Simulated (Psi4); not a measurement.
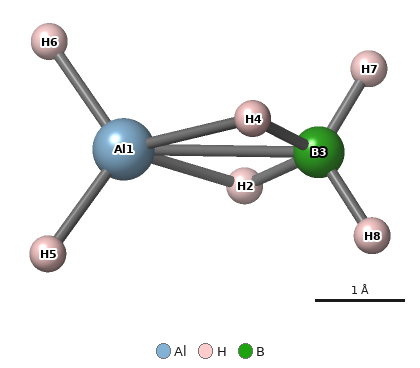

Fig. 1: The structure (ball-and-stick view, seen at a tilt; atoms are numbered from 1 in the order of the input). Sticks mark near contacts.

## Single-point calculation, with input and output: AlBH$_{6}$

- system: AlBH$_{6}$ (H2Al(BH4))
- method: CC2/2ZaPa-NR, RHF (Psi4 1.11)

The geometry comes from this level: GFN2-xTB.

## The input (albh6_ase.py)
```python
import numpy as np
from ase.calculators.psi4 import Psi4
from ase import Atoms

mol = Atoms(['Al', 'H', 'B', 'H', 'H', 'H', 'H', 'H'], positions=[
    [-0.872330, -0.514150, -0.478720],
    [0.096830, 0.945450, -0.494590],
    [0.854410, 0.502140, 0.466870],
    [0.387400, -0.681460, 0.733140],
    [-0.754240, -1.432160, -1.724810],
    [-2.325190, -0.376490, 0.049730],
    [0.669960, 1.182470, 1.410950],
    [1.943150, 0.374200, 0.037420],
])
calc = Psi4(atoms=mol, method='cc2', basis='2ZaPa-NR', memory='1600MB', num_threads=1, charge=0, multiplicity=1, label='calc', reference='rhf')
calc.psi4.set_options({'freeze_core': True, 'scf_type': 'pk'})
mol.calc = calc

print(f'energy: {mol.get_potential_energy():.6f} eV')
```

Launched with:
```bash
python albh6_ase.py
```

## Log
```
=> Loading Basis Set <=

    Name: 2ZAPA-NR
    Role: ORBITAL
    Keyword: BASIS

         ---------------------------------------------------------
                                   SCF
                              RHF Reference
                        1 Threads,   1525 MiB Core
         ---------------------------------------------------------

  ==> Geometry <==

    Molecular point group: c1
    Full point group: C1

    Geometry (in Angstrom), charge = 0, multiplicity = 1:

       Center              X                  Y                   Z               Mass
    ------------   -----------------  -----------------  -----------------  -----------------
         AL          -0.551871288099    -0.324943396070    -0.302399744981    26.981538530000
         H            0.417288711901     1.134656603930    -0.318269744981     1.007825032230
         B            1.174868711901     0.691346603930     0.643190255019    11.009305360000
         H            0.707858711901    -0.492253396070     0.909460255019     1.007825032230
         H           -0.433781288099    -1.242953396070    -1.548489744981     1.007825032230
         H           -2.004731288099    -0.187283396070     0.226050255019     1.007825032230
         H            0.990418711901     1.371676603930     1.587270255019     1.007825032230
         H            2.263608711901     0.563406603930     0.213740255019     1.007825032230

  Running in c1 symmetry.

  Rotational constants: A =      2.21100  B =      0.30390  C =      0.28658 [cm^-1]
  Rotational constants: A =  66284.20915  B =   9110.78569  C =   8591.51039 [MHz]
  Nuclear repulsion =   50.055727267243114

  Charge       = 0
  Multiplicity = 1
  Electrons    = 24
  Nalpha       = 12
  Nbeta        = 12

  ==> Algorithm <==

  SCF Algorithm Type is PK.
  DIIS enabled.
  MOM disabled.
  Fractional occupation disabled.
  Guess Type is SAD.
  Energy threshold   = 1.00e-08
  Density threshold  = 1.00e-08
  Integral threshold = 1.00e-12

  ==> Primary Basis <==

  Basis Set: 2ZAPA-NR
    Blend: 2ZAPA-NR
    Number of shells: 43
    Number of basis functions: 81
    Number of Cartesian functions: 84
    Spherical Harmonics?: true
    Max angular momentum: 2

  ==> Integral Setup <==

  Using in-core PK algorithm.
   Calculation information:
      Number of atoms:                   8
      Number of AO shells:              43
      Number of primitives:             99
      Number of atomic orbitals:        84
      Number of basis functions:        81

      Integral cutoff                 1.00e-12
      Number of threads:                 1

  Performing in-core PK
  Using 11032362 doubles for integral storage.
  We computed 446627 shell quartets total.
  Whereas there are 447931 unique shell quartets.

  ==> DiskJK: Disk-Based J/K Matrices <==

    J tasked:                  Yes
    K tasked:                  Yes
    wK tasked:                  No
    Memory [MiB]:             1144
    Schwarz Cutoff:          1E-12

  Minimum eigenvalue in the overlap matrix is 1.8648384026E-04.
  Reciprocal condition number of the overlap matrix is 1.6126349316E-05.
    Using symmetric orthogonalization.

  ==> Pre-Iterations <==

  SCF Guess: Superposition of Atomic Densities via on-the-fly atomic UHF (no occupation information).

   -------------------------
    Irrep   Nso     Nmo
   -------------------------
     A         81      81
   -------------------------
    Total      81      81
   -------------------------

  ==> Iterations <==

                        Total Energy        Delta E     RMS |[F,P]|

   @RHF iter SAD:  -269.35773764572343   -2.69358e+02   0.00000e+00
   @RHF iter   1:  -270.00714155610302   -6.49404e-01   2.96537e-03 ADIIS/DIIS
   @RHF iter   2:  -270.05697970560652   -4.98381e-02   8.83506e-04 ADIIS/DIIS
   @RHF iter   3:  -270.06175010557479   -4.77040e-03   2.35856e-04 ADIIS/DIIS
   @RHF iter   4:  -270.06238270920477   -6.32604e-04   2.76876e-05 DIIS
   @RHF iter   5:  -270.06239154984894   -8.84064e-06   4.52706e-06 DIIS
   @RHF iter   6:  -270.06239180050483   -2.50656e-07   7.65192e-07 DIIS
   @RHF iter   7:  -270.06239180816652   -7.66170e-09   1.09758e-07 DIIS
   @RHF iter   8:  -270.06239180831852   -1.51999e-10   2.01212e-08 DIIS
   @RHF iter   9:  -270.06239180832341   -4.88853e-12   3.18154e-09 DIIS
  Energy and wave function converged.

  ==> Post-Iterations <==

    Orbital Energies [Eh]
    ---------------------

    Doubly Occupied:

       1A    -58.497366     2A     -7.598029     3A     -4.913626
       4A     -3.228172     5A     -3.226158     6A     -3.225149
       7A     -0.799003     8A     -0.571864     9A     -0.520159
      10A     -0.495694    11A     -0.489093    12A     -0.436410

    Virtual:

      13A      0.026756    14A      0.032558    15A      0.034937
      16A      0.035212    17A      0.058867    18A      0.067071
      19A      0.068240    20A      0.092082    21A      0.092729
      22A      0.105874    23A      0.133670    24A      0.136286
      25A      0.143556    26A      0.149617    27A      0.177108
      28A      0.191144    29A      0.197715    30A      0.213907
      31A      0.252942    32A      0.269442    33A      0.388662
      34A      0.400144    35A      0.405259    36A      0.462226
      37A      0.472294    38A      0.511052    39A      0.524724
      40A      0.548520    41A      0.562004    42A      0.607833
      43A      0.627006    44A      0.635048    45A      0.649307
      46A      0.750687    47A      0.891548    48A      0.899182
      49A      0.928594    50A      0.986100    51A      1.001505
      52A      1.119118    53A      1.148340    54A      1.236646
      55A      1.390220    56A      1.565430    57A      1.624341
      58A      1.699922    59A      1.701873    60A      1.720454
      61A      1.837380    62A      1.840882    63A      1.900507
      64A      1.932356    65A      1.964814    66A      2.001707
      67A      2.088075    68A      2.094504    69A      2.097960
      70A      2.255526    71A      2.324734    72A      2.328711
      73A      2.337699    74A      2.457437    75A      2.527263
      76A      2.547313    77A      2.575534    78A      2.590045
      79A      2.615248    80A      2.867025    81A      2.871854

    Final Occupation by Irrep:
              A
    DOCC [    12 ]
    NA   [    12 ]
    NB   [    12 ]

  @RHF Final Energy:  -270.06239180832341

   => Energetics <=

    Nuclear Repulsion Energy =             50.0557272672431139
    One-Electron Energy =                -472.2347890325257254
    Two-Electron Energy =                 152.1166699569591856
    Total Energy =                       -270.0623918083234116

Computation Completed

Properties will be evaluated at   0.000000,   0.000000,   0.000000 [a0]

Properties computed using the SCF density matrix

 Multipole Moments:

 ------------------------------------------------------------------------------------
     Multipole            Electronic (a.u.)      Nuclear  (a.u.)        Total (a.u.)
 ------------------------------------------------------------------------------------

 L = 1.  Multiply by 2.5417464519 to convert [e a0] to [Debye]
 Dipole X            :         -1.3718832            1.2107080           -0.1611752
 Dipole Y            :         -0.8173034            0.7175640           -0.0997394
 Dipole Z            :         -0.7666350            0.6699384           -0.0966967
 Magnitude           :                                                    0.2127807

 ------------------------------------------------------------------------------------

	total time  =          1 seconds =       0.02 minutes
 MINTS: Wrapper to libmints.

   Calculation information:
      Number of threads:                 1
      Number of atoms:                   8
      Number of AO shells:              43
      Number of SO shells:              43
      Number of primitives:             99
      Number of atomic orbitals:        84
      Number of basis functions:        81

      Number of irreps:                  1
      Integral cutoff                 1.00e-12
      Number of functions per irrep: [  81 ]

 OEINTS: Overlap, kinetic, potential, dipole, and quadrupole integrals
         stored in file 35.

      Computing two-electron integrals...done
      Computed 5369577 non-zero two-electron integrals.
        Stored in file 33.

	Wfn Parameters:
	--------------------
	Wavefunction         = CC2
	Number of irreps     = 1
	Number of MOs        = 81
	Number of active MOs = 75
	AO-Basis             = NONE
	Semicanonical        = false
	Reference            = RHF
	Print Level          = 1

	IRREP	# MOs	# FZDC	# DOCC	# SOCC	# VIRT	# FZVR
	-----	-----	------	------	------	------	------
	 A	   81	    6	    6	    0	    69	    0
	Transforming integrals...
	IWL integrals will be deleted.
	(OO|OO)...
	Presorting SO-basis two-electron integrals.
	Sorting File: SO Ints (nn|nn) nbuckets = 1
	Constructing frozen core operators
	Starting first half-transformation.
	Sorting half-transformed integrals.
	First half integral transformation complete.
	Starting second half-transformation.
	Two-electron integral transformation complete.
	(OO|OV)...
	Starting second half-transformation.
	Two-electron integral transformation complete.
	(OO|VV)...
	Starting second half-transformation.
	Two-electron integral transformation complete.
	(OV|OO)...
	Starting first half-transformation.
	Sorting half-transformed integrals.
	First half integral transformation complete.
	Starting second half-transformation.
	Two-electron integral transformation complete.
	(OV|OV)...
	Starting second half-transformation.
	Two-electron integral transformation complete.
	(OV|VV)...
	Starting second half-transformation.
	Two-electron integral transformation complete.
	(VV|OO)...
	Starting first half-transformation.
	Sorting half-transformed integrals.
	First half integral transformation complete.
	Starting second half-transformation.
	Two-electron integral transformation complete.
	(VV|OV)...
	Starting second half-transformation.
	Two-electron integral transformation complete.
	(VV|VV)...
	Starting second half-transformation.
	Two-electron integral transformation complete.
	Frozen core energy     =   -295.80667113167453

	Size of irrep 0 of <ab|cd> integrals:     22.667 (MW) /    181.337 (MB)
	Total:                                    22.667 (MW) /    181.337 (MB)

	Size of irrep 0 of <ia|bc> integrals:      1.971 (MW) /     15.768 (MB)
	Total:                                     1.971 (MW) /     15.768 (MB)

	Size of irrep 0 of tijab amplitudes:       0.171 (MW) /      1.371 (MB)
	Total:                                     0.171 (MW) /      1.371 (MB)

	Nuclear Rep. energy          =     50.05572726724311
	SCF energy                   =   -270.06239180832341
	One-electron energy          =    -41.99844950624475
	Two-electron energy          =     17.68700156235255
	Reference energy             =   -270.06239180832364

	total time  =          2 seconds =       0.03 minutes
            **************************
            *                        *
            *        CCENERGY        *
            *                        *
            **************************

    Nuclear Rep. energy (wfn)     =   50.055727267243114
    SCF energy          (wfn)     = -270.062391808323412
    Reference energy    (file100) = -270.062391808323639

    Input parameters:
    -----------------
    Wave function   =     CC2
    Reference wfn   =     RHF
    Brueckner       =     No
    Memory (Mbytes) =     1600.0
    Maxiter         =     50
    R_Convergence   =     1.0e-07
    E_Convergence   =     1.0e-06
    Restart         =     Yes
    DIIS            =     Yes
    AO Basis        =     NONE
    ABCD            =     NEW
    Cache Level     =     2
    Cache Type      =     LOW
    Print Level     =     1
    Num. of threads =     1
    # Amps to Print =     10
    Print MP2 Amps? =     No
    Analyze T2 Amps =     No
    Print Pair Ener =     No
    Local CC        =     No
    SCS-MP2         =     False
    SCSN-MP2        =     False
    SCS-CCSD        =     False

MP2 correlation energy -0.1951021790952375
                Solving CC Amplitude Equations
                ------------------------------
  Iter             Energy              RMS        T1Diag      D1Diag    New D1Diag    D2Diag
  ----     ---------------------    ---------   ----------  ----------  ----------   --------
     0        -0.195102179095237    0.000e+00    0.000000    0.000000    0.000000    0.116278
     1        -0.195087441247883    2.088e-02    0.006026    0.010559    0.010559    0.116278
     2        -0.196138615792266    6.737e-03    0.007786    0.013822    0.013822    0.117348
     3        -0.196319540178232    2.481e-03    0.008790    0.015862    0.015862    0.117549
     4        -0.196305856047905    3.536e-04    0.008844    0.016031    0.016031    0.117537
     5        -0.196305543358717    8.312e-05    0.008854    0.016075    0.016075    0.117536
     6        -0.196305854427962    2.325e-05    0.008855    0.016082    0.016082    0.117535
     7        -0.196305834607136    4.612e-06    0.008855    0.016083    0.016083    0.117535
     8        -0.196305833710536    1.195e-06    0.008855    0.016082    0.016082    0.117535
     9        -0.196305836412668    2.117e-07    0.008855    0.016082    0.016082    0.117535
    10        -0.196305836663833    5.823e-08    0.008855    0.016082    0.016082    0.117535

    Iterations converged.

    Largest TIA Amplitudes:
              2  18        -0.0113575663
              3  15        -0.0111426113
              2  27         0.0080056817
              1  16         0.0071012289
              4  19        -0.0069043393
              1  14         0.0062107665
              1  19         0.0060036522
              4  16         0.0058646357
              3  13         0.0056721749
              3  20         0.0050257170

    Largest TIjAb Amplitudes:
      5   5  16  16        -0.0234343307
      2   2  18  18        -0.0180382938
      3   3  36  36        -0.0174726027
      5   5  22  22        -0.0173206260
      5   5  41  41        -0.0164015948
      2   2  34  34        -0.0160291188
      2   2  19  19        -0.0156565805
      3   3  28  28        -0.0149834126
      3   3  19  19        -0.0147084871
      2   2  27  27        -0.0141968296

    SCF energy       (wfn)                    = -270.062391808323412
    Reference energy (file100)                = -270.062391808323639

    Opposite-spin MP2 correlation energy      =   -0.170369692449011
    Same-spin MP2 correlation energy          =   -0.024732486646227
    Singles MP2 correlation energy            =   -0.000000000000000
    MP2 correlation energy                    =   -0.195102179095237
      * MP2 total energy                      = -270.257493987418854
    CC2 correlation energy                    =   -0.196305836663833
      * CC2 total energy                      = -270.258697644987478
```

## Standard output
```
energy: -7354.113748 eV
```

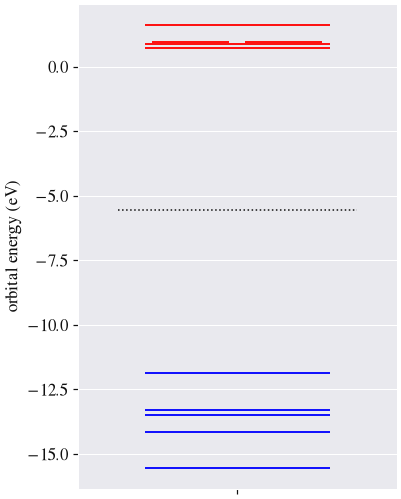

Fig. 2: Orbital energies near the frontier (SCF reference); the dotted line parts filled from empty levels, and levels within 0.02 eV of each other stand side by side. Highest filled −11.88 eV, lowest empty 0.73 eV, 12.61 eV apart.

## Results in brief

| quantity | value |
| --- | --- |
| outcome | converged |
| total energy | −270.258698 hartree |
| SCF energy | −270.062392 hartree |
| MP2 energy | −270.257494 hartree |
| correlation energy | −0.196306 hartree |
| basis functions | 81 |
| T1 diagnostic | 0.009 |
| HOMO of the SCF reference | −11.88 eV |
| LUMO of the SCF reference | 0.73 eV |
| hardware | 1 thread of Intel Xeon (Granite Rapids), 192 GiB of memory available, shared host |
| wall time | 7.2 s |
| peak memory | 0.56 GiB |
